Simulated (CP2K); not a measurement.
# Si2NH5F (SMILES F[SiH2]N[SiH2]): AM1

Aim: the vertical doublet–quartet gap of Si2NH5F at AM1, from 2 runs. 

The results are computed with CP2K 2026.2.

4 further runs of the same task are left out: 1 that didn't finish, 3 set aside as unsound or not needed.

### Step 1. The system as given

Si2NH5F: 9 atoms, total charge 0, spin state doublet. As SMILES, `F[SiH2]N[SiH2]`. Geometry: relaxed at PBE0-D4/def2-TZVP. This is one conformer, not always the lowest.

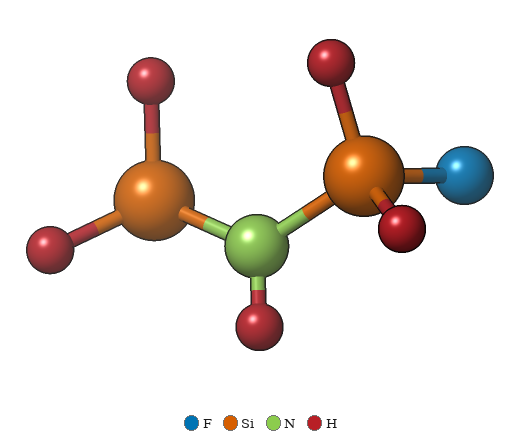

The structure, seen from a chosen angle (fluorine blue, silicon orange, nitrogen green, hydrogen red).

### Step 2. Energy and gradient at AM1

The input, calc.inp:

```
&FORCE_EVAL
  METHOD QUICKSTEP
  &DFT
    MULTIPLICITY 2
    SPIN_POLARIZED T
    ! Quickstep
    &QS
      METHOD AM1
      EPS_DEFAULT 1.0E-10
      &SE
        &COULOMB
          CUTOFF [angstrom] 50
          RC_RANGE [angstrom] 0
        &END COULOMB
        &EXCHANGE
          CUTOFF [angstrom] 50
          RC_RANGE [angstrom] 0
        &END EXCHANGE
      &END SE
    &END QS
    &POISSON
      PERIODIC NONE
      POISSON_SOLVER ANALYTIC
    &END POISSON
    &SCF
      SCF_GUESS ATOMIC
      EPS_SCF 1.0E-07
      MAX_SCF 150
      &DIAGONALIZATION
        ALGORITHM STANDARD
      &END DIAGONALIZATION
      &MIXING
        METHOD DIRECT_P_MIXING
        ALPHA 0.4
      &END MIXING
    &END SCF
    &PRINT
      &MOMENTS
        PERIODIC F
        REFERENCE COM
        MAX_MOMENT 1
      &END MOMENTS
      &MO ON
        ENERGIES T
        OCCUPATION_NUMBERS T
        NDIGITS 6
        &EACH
          QS_SCF 0
        &END EACH
        ADD_LAST NUMERIC
      &END MO
      &HIRSHFELD OFF
      &END HIRSHFELD
    &END PRINT
  &END DFT
  ! structure
  &SUBSYS
    &CELL
      ABC 19 20.1 19.7
      PERIODIC NONE
    &END CELL
    &COORD
      SCALED T
      F    0.42000000   0.57361692   0.42637056
      Si   0.49843158   0.56937313   0.45565482
      N    0.52630000   0.48902488   0.46590355
      Si   0.51483158   0.43717413   0.53549239
      H    0.54392105   0.60298010   0.40520305
      H    0.49765263   0.60201990   0.52284772
      H    0.54518947   0.46659701   0.42369543
      H    0.50062632   0.48113433   0.59479695
      H    0.58000000   0.39701990   0.54639594
    &END COORD
  &END SUBSYS
  ! extra output
  &PRINT
    &FORCES ON
    &END FORCES
  &END PRINT
&END FORCE_EVAL
&GLOBAL
  PROJECT_NAME calc
  RUN_TYPE ENERGY_FORCE
  PRINT_LEVEL MEDIUM
&END GLOBAL
```

The run is started by

```sh
$ OMP_NUM_THREADS=1 cp2k.psmp calc.inp > calc.out
```

The log of the run:

```text
CP2K| version string:                                       CP2K version 2026.2
 CP2K| Input file name                                                  calc.inp

 GLOBAL| Basis set file name                                           BASIS_SET
 GLOBAL| Potential file name                                           POTENTIAL
 GLOBAL| Coordinate file name                                      __STD_INPUT__
 GLOBAL| Method name                                                        CP2K
 GLOBAL| Project name                                                       calc
 GLOBAL| Run type                                                   ENERGY_FORCE
 GLOBAL| FFT library                                                       FFTW3
 GLOBAL| Diagonalization library                                       ScaLAPACK
 GLOBAL| Global print level                                               MEDIUM
 GLOBAL| Total number of message passing processes                             1
 GLOBAL| Number of threads for this process                                    1
 GLOBAL| CPU model name                                 Intel(R) Xeon(R) 6975P-C

 CELL| Volume [angstrom^3]:                                          7523.430000
 CELL| Vector a [angstrom]:      19.000     0.000     0.000   |a| =    19.000000
 CELL| Vector b [angstrom]:       0.000    20.100     0.000   |b| =    20.100000
 CELL| Vector c [angstrom]:       0.000     0.000    19.700   |c| =    19.700000
 CELL| Angle (b,c), alpha [degree]:                                    90.000000
 CELL| Angle (a,c), beta  [degree]:                                    90.000000
 CELL| Angle (a,b), gamma [degree]:                                    90.000000
 CELL| Numerically orthorhombic:                                             YES
 CELL| Periodicity                                                          NONE

 GENERATE|  Preliminary Number of Bonds generated:                             0
 GENERATE|  Achieved consistency in connectivity generation.

                                   2008 - 2015

 SEMIEMPIRICAL|                             Coulomb Integral cutoff/taper values
 SEMIEMPIRICAL| Cutoff [a.u.]                                             94.486
 SEMIEMPIRICAL| Taper  [a.u.]                                             94.486
 SEMIEMPIRICAL| Range  [a.u.]                                              0.000

 SEMIEMPIRICAL|                            Exchange Integral cutoff/taper values
 SEMIEMPIRICAL| Cutoff [a.u.]                                             94.486
 SEMIEMPIRICAL| Taper  [a.u.]                                             94.486
 SEMIEMPIRICAL| Range  [a.u.]                                              0.000

 ATOMIC KIND INFORMATION

  1. Atomic kind: F                                     Number of atoms:       1

     Orbital Basis Set                                           Fluorine_STO-6G

       Number of orbital shell sets:                                           2
       Number of orbital shells:                                               2
       Number of primitive Cartesian functions:                               12
       Number of Cartesian basis functions:                                    4
       Number of spherical basis functions:                                    4
       Norm type:                                                              2

     AE Potential information for                                       Fluorine
       Gaussian exponent of the core charge distribution:               3.858025
       Electronic configuration (s p d ...):                       2   5   0   0

  2. Atomic kind: Si                                    Number of atoms:       2

     Orbital Basis Set                                            Silicon_STO-6G

       Number of orbital shell sets:                                           2
       Number of orbital shells:                                               2
       Number of primitive Cartesian functions:                               12
       Number of Cartesian basis functions:                                    4
       Number of spherical basis functions:                                    4
       Norm type:                                                              2

     AE Potential information for                                        Silicon
       Gaussian exponent of the core charge distribution:               1.623245
       Electronic configuration (s p d ...):                       2   2   0   0

  3. Atomic kind: N                                     Number of atoms:       1

     Orbital Basis Set                                           Nitrogen_STO-6G

       Number of orbital shell sets:                                           2
       Number of orbital shells:                                               2
       Number of primitive Cartesian functions:                               12
       Number of Cartesian basis functions:                                    4
       Number of spherical basis functions:                                    4
       Norm type:                                                              2

     AE Potential information for                                       Nitrogen
       Gaussian exponent of the core charge distribution:               3.555556
       Electronic configuration (s p d ...):                       2   3   0   0

  4. Atomic kind: H                                     Number of atoms:       5

     Orbital Basis Set                                           Hydrogen_STO-6G

       Number of orbital shell sets:                                           1
       Number of orbital shells:                                               1
       Number of primitive Cartesian functions:                                6
       Number of Cartesian basis functions:                                    1
       Number of spherical basis functions:                                    1
       Norm type:                                                              2

     AE Potential information for                                       Hydrogen
       Gaussian exponent of the core charge distribution:              12.500000
       Electronic configuration (s p d ...):                       1   0   0   0

 MOLECULE KIND INFORMATION

 All atoms are their own molecule, skipping detailed information

 TOTAL NUMBERS AND MAXIMUM NUMBERS

  Total number of            - Atomic kinds:                                   4
                             - Atoms:                                          9
                             - Shell sets:                                    13
                             - Shells:                                        13
                             - Primitive Cartesian functions:                 78
                             - Cartesian basis functions:                     21
                             - Spherical basis functions:                     21

  Maximum angular momentum of the orbital basis functions:                     1

 MODULE QUICKSTEP: ATOMIC COORDINATES IN ANGSTROM

   Atom Kind Element         X             Y             Z       Z(eff)     Mass
      1    1 F     9      7.980000     11.529700      8.399500   7.0000  18.9984
      2    2 Si   14      9.470200     11.444400      8.976400   4.0000  28.0855
      3    3 N     7      9.999700      9.829400      9.178300   5.0000  14.0067
[... 5 lines of this table left out ...]
      9    4 H     1     11.020000      7.980100     10.764000   1.0000   1.0079

 SCF PARAMETERS         Density guess:                                    ATOMIC
                        --------------------------------------------------------
                        max_scf:                                             150
                        max_scf_history:                                       0
                        max_diis:                                              4
                        --------------------------------------------------------
                        eps_scf:                                        1.00E-07
                        eps_scf_history:                                0.00E+00
                        eps_diis:                                       1.00E-01
                        eps_eigval:                                     1.00E-05
                        --------------------------------------------------------
                        level_shift [a.u.]:                             0.000000
                        --------------------------------------------------------
                        Mixing method:                           DIRECT_P_MIXING
                        --------------------------------------------------------
                        No outer SCF

 PW_GRID| Information for grid number                                          1
 PW_GRID| Cutoff [a.u.]                                                      1.0
 PW_GRID| spherical cutoff:                                                   NO
 PW_GRID|   Bounds   1             -9       8                Points:          18
 PW_GRID|   Bounds   2             -9       8                Points:          18
 PW_GRID|   Bounds   3             -9       8                Points:          18
 PW_GRID| Volume element (a.u.^3)   8.706         Volume (a.u.^3)     50770.6229
 PW_GRID| Grid span                                                    FULLSPACE

 POISSON| Solver                                                        ANALYTIC
 POISSON| Periodicity                                                       NONE

 Extrapolation method: initial_guess

 Spin 1

 Number of electrons:                                                         13
 Number of occupied orbitals:                                                 13
 Number of molecular orbitals:                                                13

 Spin 2

 Number of electrons:                                                         12
 Number of occupied orbitals:                                                 12
 Number of molecular orbitals:                                                12

 Number of orbital functions:                                                 21
 Number of independent orbital functions:                                     21

 SCF WAVEFUNCTION OPTIMIZATION

  Step     Update method      Time    Convergence         Total energy    Change
  ------------------------------------------------------------------------------
     1 P_Mix/Diag. 0.40E+00    0.0     0.36659967       -29.5105688666 -2.95E+01
     2 P_Mix/Diag. 0.40E+00    0.0     0.22404770       -31.0389626232 -1.53E+00
     3 P_Mix/Diag. 0.40E+00    0.0     0.13647553       -32.1747201605 -1.14E+00
     4 P_Mix/Diag. 0.40E+00    0.0     0.08319429       -32.9379559831 -7.63E-01
     5 DIIS/Diag.  0.51E-02    0.0     0.05673769       -33.4266229283 -4.89E-01
     6 DIIS/Diag.  0.12E-02    0.0     0.00407374       -34.2080752220 -7.81E-01
     7 DIIS/Diag.  0.10E-02    0.0     0.01460358       -34.2081118843 -3.67E-05
     8 DIIS/Diag.  0.48E-02    0.0     0.02274030       -34.2075953487  5.17E-04
     9 DIIS/Diag.  0.44E-02    0.0     0.01102604       -34.2076224860 -2.71E-05
    10 DIIS/Diag.  0.21E-03    0.0     0.00140525       -34.2081811868 -5.59E-04
    11 DIIS/Diag.  0.83E-04    0.0     0.00050871       -34.2081835072 -2.32E-06
    12 DIIS/Diag.  0.35E-04    0.0     0.00023204       -34.2081838356 -3.28E-07
    13 DIIS/Diag.  0.14E-04    0.0     0.00007628       -34.2081838854 -4.98E-08
    14 DIIS/Diag.  0.57E-05    0.0     0.00003132       -34.2081838912 -5.79E-09
    15 DIIS/Diag.  0.17E-05    0.0     0.00001141       -34.2081838922 -1.05E-09
    16 DIIS/Diag.  0.63E-06    0.0     0.00000400       -34.2081838924 -1.36E-10
    17 DIIS/Diag.  0.33E-06    0.0     0.00000082       -34.2081838924 -2.53E-11
    18 DIIS/Diag.  0.24E-06    0.0     0.00000036       -34.2081838924 -4.38E-12
    19 DIIS/Diag.  0.20E-06    0.0     0.00000086       -34.2081838924 -1.21E-12
    20 DIIS/Diag.  0.18E-06    0.0     0.00000082       -34.2081838924 -2.16E-12
    21 DIIS/Diag.  0.17E-06    0.0     0.00000029       -34.2081838924  4.48E-13
    22 DIIS/Diag.  0.14E-06    0.0     0.00000018       -34.2081838924 -7.96E-13
    23 DIIS/Diag.  0.12E-06    0.0     0.00000016       -34.2081838924 -4.33E-13
    24 DIIS/Diag.  0.99E-07    0.0     0.00000016       -34.2081838924 -3.55E-13
    25 DIIS/Diag.  0.97E-07    0.0     0.00000012       -34.2081838924 -1.28E-13
    26 DIIS/Diag.  0.83E-07    0.0     0.00000009       -34.2081838924 -1.99E-13

  *** SCF run converged in    26 steps ***

  Core-core repulsion energy [eV]:                           1400.41633426313660
  Core Hamiltonian energy [eV]:                             -1519.35687891047564
  Two-electron integral energy [eV]:                        -1623.82295656835413
  Electronic energy [eV]:                                   -2331.26835719465271

  Total energy [eV]:                                         -930.85202293151622

  Atomic reference energy [eV]:                               926.10048792757641
  Heat of formation [kcal/mol]:                              -109.57300891474524

 MO| ALPHA EIGENVALUES AND OCCUPATION NUMBERS
 MO|
 MO|  Index      Eigenvalue [a.u.]        Eigenvalue [eV]             Occupation
 MO|      1              -1.754176             -47.733560               1.000000
 MO|      2              -1.184843             -32.241218               1.000000
 MO|      3              -0.652353             -17.751436               1.000000
[... 9 lines of this table left out ...]
 MO|     13              -0.309897              -8.432730               1.000000
 MO| Sum:                                                              13.000000
 MO| E(Fermi):           -0.309897 a.u.         -8.432730 eV

 MO| BETA EIGENVALUES AND OCCUPATION NUMBERS
 MO|
 MO|  Index      Eigenvalue [a.u.]        Eigenvalue [eV]             Occupation
 MO|      1              -1.754087             -47.731135               1.000000
 MO|      2              -1.178265             -32.062234               1.000000
 MO|      3              -0.651118             -17.717822               1.000000
[... 8 lines of this table left out ...]
 MO|     12              -0.398699             -10.849146               1.000000
 MO| Sum:                                                              12.000000
 MO| E(Fermi):           -0.398699 a.u.        -10.849146 eV

 POPULATION ANALYSIS

 # Atom  Element  Kind  Atomic population (alpha,beta)   Net charge  Spin moment
      1     F        1           3.734207     3.734018    -0.468225     0.000189
      2     Si       2           1.307447     1.306896     1.385657     0.000550
      4     Si       2           2.175939     1.165728     0.658333     1.010210
[... 5 lines of this table left out ...]
      9     H        4           0.574419     0.610953    -0.185372    -0.036534
 # Total charge and spin        13.000000    12.000000    -0.000000

 SE_DIPOLE| Dipole type                                             non-periodic
 SE_DIPOLE| Moment [a.u.]          -0.42026227       0.26186867       0.09285472
 SE_DIPOLE| Moment [Debye]         -1.06820005       0.66560370       0.23601314
 SE_DIPOLE| Derivative [a.u.]       0.00000000       0.00000000       0.00000000

 ENERGY| Total FORCE_EVAL ( QS ) energy [hartree]            -34.208183892391105

 FORCES| Atomic forces [hartree/bohr]
 FORCES|   Atom     x               y               z               |f|
 FORCES|      1 -2.64118993E-02  8.25193724E-04 -1.04147308E-02   2.84030982E-02
 FORCES|      2  2.62141606E-02 -2.63121542E-03  1.18918364E-02   2.89053850E-02
 FORCES|      3 -3.49213372E-03 -2.27655865E-02 -3.91328382E-03   2.33619502E-02
[... 6 lines of this table left out ...]
 FORCES| Sum     4.16333634E-16 -3.05311332E-16 -2.49800181E-16
 FORCES| Total atomic force                                       5.73540613E-16

 MEMORY| Estimated peak process memory [MiB]                                 188

 -------------------------------------------------------------------------------
 ----                             MULTIGRID INFO                            ----
 -------------------------------------------------------------------------------
 total grid count     :          1806              cutoff [a.u.]            1.00

 -------------------------------------------------------------------------------
 -                                                                             -
 -                                T I M I N G                                  -
 -                                                                             -
 -------------------------------------------------------------------------------
 SUBROUTINE                       CALLS  ASD         SELF TIME        TOTAL TIME
                                MAXIMUM       AVERAGE  MAXIMUM  AVERAGE  MAXIMUM
 CP2K                                 1  1.0    0.003    0.003    0.051    0.051
 qs_forces                            1  2.0    0.000    0.000    0.043    0.043
 qs_energies                          1  3.0    0.000    0.000    0.042    0.042
 scf_env_do_scf                       1  4.0    0.000    0.000    0.041    0.041
 scf_env_do_scf_inner_loop           26  5.0    0.001    0.001    0.041    0.041
 qs_scf_new_mos                      26  6.0    0.000    0.000    0.029    0.029
 calculate_dm_sparse                 52  7.0    0.000    0.000    0.015    0.015
 cp_dbcsr_plus_fm_fm_t               52  8.0    0.000    0.000    0.015    0.015
 dbcsr_multiply_generic              52  9.0    0.001    0.001    0.012    0.012
 rebuild_ks_matrix                   27  6.9    0.000    0.000    0.009    0.009
 build_se_fock_matrix                27  7.9    0.000    0.000    0.009    0.009
 qs_ks_update_qs_env                 26  6.0    0.000    0.000    0.009    0.009
 build_fock_matrix_coulomb           27  8.9    0.002    0.002    0.007    0.007
 make_m2s                           104 10.0    0.000    0.000    0.006    0.006
 eigensolver_simple                  52  7.0    0.001    0.001    0.005    0.005
 -------------------------------------------------------------------------------

 -------------------------------------------------------------------------------
```

Wall time 0.95 s (1 thread of Intel Xeon 6975P-C (Granite Rapids), shared host); peak memory 0.19 GiB.

(Part 1 of 2 ends here.)
